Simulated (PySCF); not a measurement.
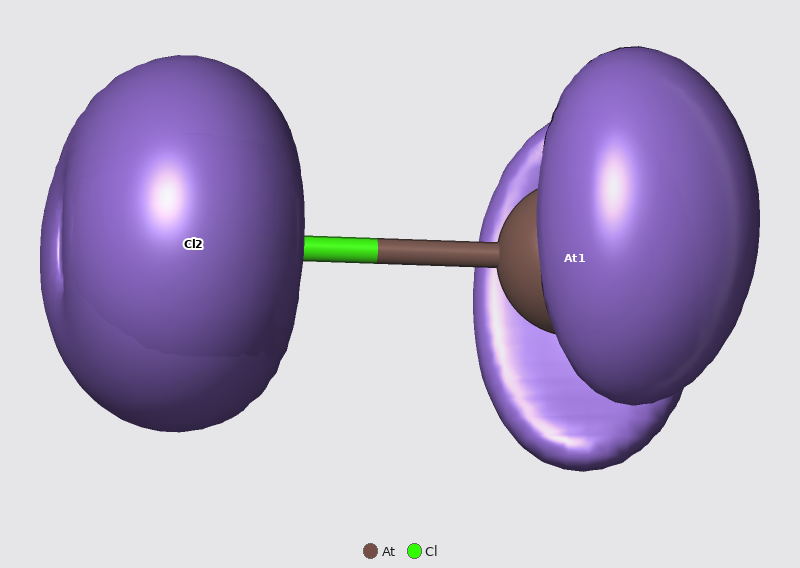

*AtCl (charge +1, doublet). Isosurface of the ELF at 0.8 (purple), seen from one side. Only the valence region is drawn (cores and ρ < 0.01 e/Å³ removed).*

Core potentials replace the inner electrons of At.

Method: PySCF, PBE0/def2-SVP, non-relativistic Hamiltonian with scalar-relativistic core potentials where named, at a bond length of 2.383 Å.

```yaml
atoms:
  - { symbol: At, position_ang: [0.0000, 0.0000, -0.3402] }
  - { symbol: Cl, position_ang: [0.0000, 0.0000, 2.0428] }
```

> Where are the electrons localised?

The surface consists of two lobes on At, pointing away from the bonds (non-bonding electrons) and one region wrapped around Cl (its lone pairs, merged into a ring or cap). Profiles from the grid: At–Cl (2.38 Å): the ELF peaks at about 0.75 in the valence shell of Cl, 0.9 Å from its nucleus, and drops to about 0.25 between the two atoms.
